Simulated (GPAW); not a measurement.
# Magnetic state of 1 ML Cr on Ir(111), fcc site, 3 substrate layers from several starts, part 2 of 2

Does 1 ML Cr on Ir(111), fcc site, 3 substrate layers prefer parallel or opposed moments, or none?

GPAW 26.7.0; PBE; plane waves with GPAW's PAW setups, scalar-relativistic.

So far. Step 2 (Run 1 (ferro +)): After 41 cycles the largest moment stands at 1.99 μB.

## (3) Order 2, typed as antiferro q=(0,1/2,0) +-

Another pattern of signs weighs the neighbour shells otherwise.

The cell is doubled to 8 atoms to hold this order. Its mesh is chosen so that both cells sample the same points.

order2.py reads:

```python
import json
import numpy as np
from ase import Atoms
from ase.parallel import paropen, parprint
from gpaw import GPAW

atoms = Atoms(['Ir', 'Ir', 'Ir', 'Ir', 'Ir', 'Ir', 'Cr', 'Cr'],
    cell=[[2.709068, 0.0, 0.0],
         [-2.709068, 4.692242, 0.0],
         [0.0, 0.0, 20.543893]],
    scaled_positions=[[0.0, 0.0, 0.340734],
         [0.0, 0.5, 0.340734],
         [0.666667, 0.1666665, 0.448403],
         [0.666667, 0.6666665, 0.448403],
         [0.333333, 0.3333335, 0.556072],
         [0.333333, 0.8333335, 0.556072],
         [0.0, 0.0, 0.659266],
         [0.0, 0.5, 0.659266]],
    pbc=True,
    magmoms=[0.0, 0.0, 0.0, 0.0, 0.0, 0.0, 2.5, -2.5])
atoms.calc = GPAW(mode={'name': 'pw', 'ecut': 500},
    xc='PBE',
    kpts={'size': (14, 7, 1), 'gamma': True},
    occupations={'name': 'fermi-dirac', 'width': 0.05},
    convergence={'density': 1e-05, 'energy': 1e-05},
    maxiter=250,
    symmetry={'tolerance': 1e-4},
    txt='order2.txt')
e = atoms.get_potential_energy(force_consistent=True)
res = {'free_energy': e, 'energy_sigma0': atoms.get_potential_energy(), 'fermi_energy': atoms.calc.get_fermi_level()}
res['moments'] = atoms.get_magnetic_moments().tolist()
res['total'] = atoms.get_magnetic_moment()
parprint('site moments (muB):', np.round(res['moments'], 3))
parprint(f"total moment: {res['total']:.3f} muB")
parprint(f'free energy: {e:.6f} eV')
atoms.calc.write('order2.gpw')
with paropen('results.json', 'w') as f:
    json.dump(res, f)
```

Launch:

```
$ OMP_NUM_THREADS=1 mpirun -n 4 gpaw python order2.py > order2.log
```

Numbers of over 12 decimals in the logs are rounded to 6 here.

What it wrote:

```text
site moments (muB): [ 1.900e-02 -1.900e-02 -1.000e-03  1.000e-03  3.800e-02 -3.800e-02
  2.687e+00 -2.687e+00]
total moment: 0.000 muB
free energy: -71.096720 eV

--- order2.txt ---
Input parameters:
  mode=PW(ecut=500),
  convergence={'density': 1e-05, 'energy': 1e-05},
  kpts=MonkhorstPack(size=(14, 7, 1), gamma=True),
  maxiter=250,
  occupations=Occupations(name='fermi-dirac', width=0.05),
  symmetry=Symmetry(tolerance=0.0001),
  xc=XC(name='PBE')

Diagonalizing LCAO Hamiltonian
Converting LCAO to pw mode

         Cr
          Cr

           Ir

            Ir
              Ir

         Ir
          Ir

Atoms  # Å, Bohr magnetons
|   | symbol |         x |        y |         z |    initial magnetic moments |
|---|--------|-----------|----------|-----------|-----------------------------|
| 0 |     Ir |  0.000000 | 0.000000 |  7.000003 | ( 0.0000,  0.0000,  0.0000) |
| 1 |     Ir | -1.354534 | 2.346121 |  7.000003 | ( 0.0000,  0.0000,  0.0000) |
| 2 |     Ir |  1.354535 | 0.782040 |  9.211943 | ( 0.0000,  0.0000,  0.0000) |
| 3 |     Ir |  0.000001 | 3.128161 |  9.211943 | ( 0.0000,  0.0000,  0.0000) |
| 4 |     Ir | -0.000001 | 1.564081 | 11.423884 | ( 0.0000,  0.0000,  0.0000) |
| 5 |     Ir | -1.354535 | 3.910202 | 11.423884 | ( 0.0000,  0.0000,  0.0000) |
| 6 |     Cr |  0.000000 | 0.000000 | 13.543890 | ( 0.0000,  0.0000,  2.5000) |
| 7 |     Cr | -1.354534 | 2.346121 | 13.543890 | ( 0.0000,  0.0000, -2.5000) |

Unit cell  # Å
| periodic |         x |        y |         z |   lengths |     angles |
|----------|-----------|----------|-----------|-----------|------------|
|      yes |  2.709068 | 0.000000 |  0.000000 |  2.709068 |  90.000000 |
|      yes | -2.709068 | 4.692242 |  0.000000 |  5.418135 |  90.000000 |
|      yes |  0.000000 | 0.000000 | 20.543893 | 20.543893 | 120.000007 |

Number of symmetries: 1

BZ-sampling:
  Number of BZ points: 98
  Number of IBZ points: 50

  Monkhorst-Pack size: [14, 7, 1]
  Monkhorst-Pack shift: [0.035714, 0.0, 0.0]

Plane wave coefficients: 6688
Cutoff: 500.0 eV

Spin-components: 2 (collinear spins)
Bands:           66
Projectors:      48
Spin-degeneracy: 1
Datatype:        complex128

Parallelization:
  kpt:    4
  domain: 1
  band:   1

Density:
  Valence electrons: 102.0
  Components: 2
  Grid points: [ 14  28 108]
  Charge: 0.0  # |e|

Potential:
  Grid points: [ 14  28 108]

[... setups left out ...]
Reference energy: -2964073.850913  # eV

eigensolver:
  PPCG
  Converge bands: occupied
  niter=2

density mixing:
  MSR1-Mixer
  Pratt-step length: 0.05
  Maximum mixing coefficient: 0.75
  Old densities: 10
  SVD Regularization: 0.005
  Good broyden scale: 1.0
  Trust region scale: 1.0
  Backstep threshold: 4.0
  History deletion threshold: 6.0
  Fourier metric: weight=20.0, sigma=0.015

occupation numbers:
  Fermi-Dirac:
    width: 0.0500  # eV

poisson solver:
  ecut: 4000.0  # eV

xc functional:
  name: PBE with 2 nearest neighbor stencil

convergence criteria:
- Maximum integral of absolute [dens]ity change: 1e-05 electrons / valence electron
- Maximum [total energy] change in last 3 cyles: 1e-05 eV / valence electron
- Maximum integral of absolute [eigenst]ate change: 4e-08 eV^2 / valence electron
maximum number of iterations: 250

SCF iterations
|iter     |      energy | eigst |  dens |  magmom |
|---------|-------------|-------|-------|---------|
|iter:   1|       0s |  -98.477836 | +0.33 |       |  +0.0000|
|iter:   2|      21s | -249.862474 | +0.93 | -0.62 |  -0.0000|
|iter:   3|      41s |  -97.743717 | -0.10 | -0.48 |  +0.0000|
|iter:   4|      62s |  -72.081839 | +0.03 | -0.68 |  +0.0000|
|iter:   5|      82s |  -74.734914 | -0.51 | -1.13 |  -0.0002|
|iter:   6|     103s |  -72.680894 | -1.36 | -0.98 |  -0.0002|
|iter:   7|     124s |  -72.982049 | -1.43 | -1.16 |  -0.0003|
|iter:   8|     144s |  -72.892348 | -1.40 | -1.13 |  -0.0003|
|iter:   9|     165s |  -72.583359 | -1.39 | -1.13 |  -0.0005|
|iter:  10|     186s |  -71.251886 | -1.62 | -1.15 |  -0.0005|
[... 37 iterations left out ...]
|iter:  48|     985s |  -71.055073c| -6.01 | -3.36 |  +0.0004|
|iter:  49|    1007s |  -71.055053c| -6.66 | -3.90 |  +0.0003|
|iter:  50|    1028s |  -71.055079c| -7.07 | -4.04 |  +0.0002|
|iter:  51|    1050s |  -71.055078c| -7.57c| -4.37 |  +0.0001|
|iter:  52|    1060s |  -71.055080c| -7.52c| -4.61 |  +0.0001|
|iter:  53|    1076s |  -71.055075c| -7.63c| -4.59 |  +0.0001|
|iter:  54|    1098s |  -71.055076c| -7.76c| -4.61 |  +0.0001|
|iter:  55|    1120s |  -71.055246c| -5.86 | -4.38 |  +0.0002|
|iter:  56|    1142s |  -71.055078c| -5.98 | -3.14 |  +0.0001|
|iter:  57|    1163s |  -71.055076c| -7.90c| -5.17c|  +0.0000|

Converged in 57 steps
Energy contributions relative to reference atoms: (reference = -2964073.850913)

Energy contributions:
  Kinetic:           4.048262
  Coulomb:         -11.171438
  Zero:             -1.071172
  External:          0.000000
  Xc:              -62.819084
  Entropy:          -0.083288
  Spinorbit:         0.000000
  ----------------------------
  Free energy:     -71.096720
  Extrapolated:    -71.055076

dipole moment: (-16.361292, -28.428978, 0.087184)  # |e|*Ang

Total magnetic moment: (0.000000, 0.000000, 0.000037)

Local magnetic moments
|        x |        y |         z |
|----------|----------|-----------|
| 0.000000 | 0.000000 |  0.019311 |  # Ir   0
| 0.000000 | 0.000000 | -0.019294 |  # Ir   1
| 0.000000 | 0.000000 | -0.000716 |  # Ir   2
| 0.000000 | 0.000000 |  0.000723 |  # Ir   3
| 0.000000 | 0.000000 |  0.037887 |  # Ir   4
| 0.000000 | 0.000000 | -0.037889 |  # Ir   5
| 0.000000 | 0.000000 |  2.687493 |  # Cr   6
| 0.000000 | 0.000000 | -2.687487 |  # Cr   7

Fermi level: 2.887
Eigenvalues  # (at kpt = [0.000, 0.000, 0.000])
| band index |      eig [eV] | occ [0-1] |      eig [eV] | occ [0-1] |
|------------|---------------|-----------|---------------|-----------|
|          0 |       -47.219 |     1.000 |       -47.219 |     1.000 |
|        ... |               |           |               |           |
|         42 |         1.589 |     1.000 |         1.589 |     1.000 |
|         43 |         1.703 |     1.000 |         1.703 |     1.000 |
|         44 |         1.880 |     1.000 |         1.880 |     1.000 |
|         45 |         2.115 |     1.000 |         2.115 |     1.000 |
|         46 |         2.234 |     1.000 |         2.234 |     1.000 |
|         47 |         2.336 |     1.000 |         2.336 |     1.000 |
|         48 |         2.568 |     0.998 |         2.568 |     0.998 |
|         49 |         2.868 |     0.596 |         2.868 |     0.596 |
|         50 |         3.015 |     0.072 |         3.015 |     0.072 |
|         51 |         3.132 |     0.007 |         3.132 |     0.007 |
|         52 |         3.369 |     0.000 |         3.369 |     0.000 |
|         53 |         3.371 |     0.000 |         3.371 |     0.000 |
|         54 |         3.384 |     0.000 |         3.384 |     0.000 |
|         55 |         3.712 |     0.000 |         3.712 |     0.000 |
|         56 |         3.756 |     0.000 |         3.756 |     0.000 |
|         57 |         3.983 |     0.000 |         3.983 |     0.000 |
|        ... |               |           |               |           |
|         65 |         6.385 |     0.000 |         6.385 |     0.000 |

No gap
No difference between direct/indirect transitions
```

Run time: 20 min. Hardware: 4 MPI ranks of Arm Neoverse V1, shared host; peak memory 1.9 GiB; 80 min of CPU time.

Spin moment in the augmentation sphere by atom:

```csv
atom,spin moment in the augmentation sphere (μB)
Ir1,0.02
Ir2,-0.02
Ir3,0.00
Ir4,0.00
Ir5,0.04
Ir6,-0.04
Cr7,2.69
Cr8,-2.69
```

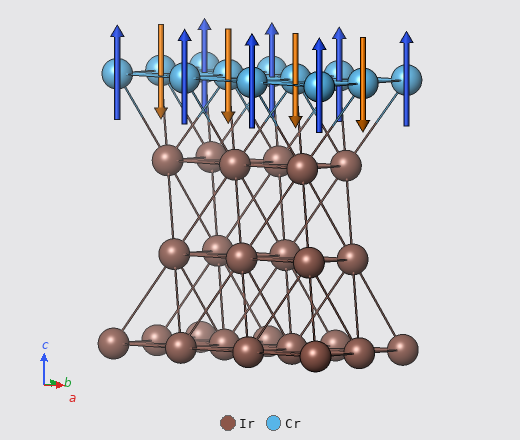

Spin moment in the augmentation sphere as arrows, the longest 2.69 μB. Up and down stand for the sign. Arrows give size and sign along the axis of quantisation, drawn up and down the page. The two directions have two colours. 3×1×1 cells are drawn. Some periodic images of atoms are drawn too.

Numbers from this step:

```yaml
magnetization: 0 μB
final_state: antiferromagnetic
```

It lies 302 meV a seeded atom under the first start, and its largest moment is 2.69 μB against 1.99 μB.

## (4) Run 3 (no spin polarisation)

This run holds no moments, which gives a state to set the others against.

nospin.py reads:

```python
import json
import numpy as np
from ase import Atoms
from ase.parallel import paropen, parprint
from gpaw import GPAW

atoms = Atoms(['Ir', 'Ir', 'Ir', 'Cr'],
    cell=[[2.709068, 0.0, 0.0],
         [-1.354534, 2.346121, 0.0],
         [0.0, 0.0, 20.543893]],
    scaled_positions=[[0.0, 0.0, 0.340734],
         [0.666667, 0.333333, 0.448403],
         [0.333333, 0.666667, 0.556072],
         [0.0, 0.0, 0.659266]],
    pbc=True)
atoms.calc = GPAW(mode={'name': 'pw', 'ecut': 500},
    xc='PBE',
    kpts={'size': (14, 14, 1), 'gamma': True},
    occupations={'name': 'fermi-dirac', 'width': 0.05},
    convergence={'density': 1e-05, 'energy': 1e-05},
    maxiter=250,
    symmetry={'tolerance': 1e-4},
    txt='nospin.txt')
e = atoms.get_potential_energy(force_consistent=True)
res = {'free_energy': e, 'energy_sigma0': atoms.get_potential_energy(), 'fermi_energy': atoms.calc.get_fermi_level()}
parprint(f'free energy: {e:.6f} eV')
atoms.calc.write('nospin.gpw')
with paropen('results.json', 'w') as f:
    json.dump(res, f)
```

Launch:

```
$ OMP_NUM_THREADS=1 mpirun -n 4 gpaw python nospin.py > nospin.log
```

What it wrote:

```text
free energy: -35.261327 eV

--- nospin.txt ---
Input parameters:
  mode=PW(ecut=500),
  convergence={'density': 1e-05, 'energy': 1e-05},
  kpts=MonkhorstPack(size=(14, 14, 1), gamma=True),
  maxiter=250,
  occupations=Occupations(name='fermi-dirac', width=0.05),
  symmetry=Symmetry(tolerance=0.0001),
  xc=XC(name='PBE')

Diagonalizing LCAO Hamiltonian
Converting LCAO to pw mode

       Cr

        Ir

           Ir

[...]
|          0 |       -47.159 |     2.000 |
|        ... |               |           |
|         19 |        -0.156 |     2.000 |
|         20 |        -0.156 |     2.000 |
|         21 |         1.504 |     2.000 |
|         22 |         1.504 |     2.000 |
[...]
|         31 |         3.340 |     0.000 |
|         32 |         4.092 |     0.000 |
|         33 |         4.092 |     0.000 |
|         34 |         7.663 |     0.000 |

No gap
No difference between direct/indirect transitions

[key lines of the parts left out:]
Free energy:     -35.261327
Converged in 20 steps
dipole moment: (-8.229976, -14.271896, 0.032087)  # |e|*Ang
Fermi level: 2.803
```

Elapsed: 27 s, on 4 MPI ranks; peak memory 0.81 GiB; 1.8 min of CPU time.

Read from the output:

| Item | Value |
| --- | --- |
| final state | non-magnetic (no spin polarisation) |

It lies 15.4 meV a seeded atom under the first start.

## (5) Ranking

These are free energies at a smearing of 0.05 eV, so its entropy term is in the differences. They are divided by the number of seeded atoms, so that cells of unlike size compare. Wavevectors q in the names are fractions of the reciprocal vectors of the first run's cell.

Orders:

```csv
start,final state,typed order kept,energy over the lowest (meV a seeded atom),largest site moment (μB),net moment (μB a primitive cell),mesh matched,CPU time (s)
ferro +,ferromagnetic,yes,302.4,1.986,2.29,yes,395.6
"antiferro q=(0,1/2,0) +-",antiferromagnetic,yes,0,2.687,0,yes,4783
no spin polarisation,non-magnetic,-,287,0,0,yes,107.6
```

## (6) Results

```yaml
lowest_state_found: antiferromagnetic (typed antiferro q=(0,1/2,0) +-)
largest_site_moment: 2.69 μB
next_state: non-magnetic, 287 meV a seeded atom higher
energy_gained_by_spin_polarisation: 287 meV a seeded atom
```

The lowest state found is antiferromagnetic, reached from the start antiferro q=(0,1/2,0) +-, with moments up to 2.69 μB. Only 3 starts are shown; other collinear patterns, canted and longer-period orders are not.

[Logs and program files are shortened in this print: banners, set-up blocks, solver, clock and traceback lines can be left out without a mark of their own.]

[Logs are printed without paths, hosts, clocks, repeated set-up lines and the standing remarks that a program may print on its own settings, such as how far it seeks lower states.]

[Hosts, paths, dates, database ids (printed as entryN), source tags and the programs' standing remarks are cut or masked in the printed files.]

[Where a cell is said to come from a database of computed structures, the database is the Materials Project.]
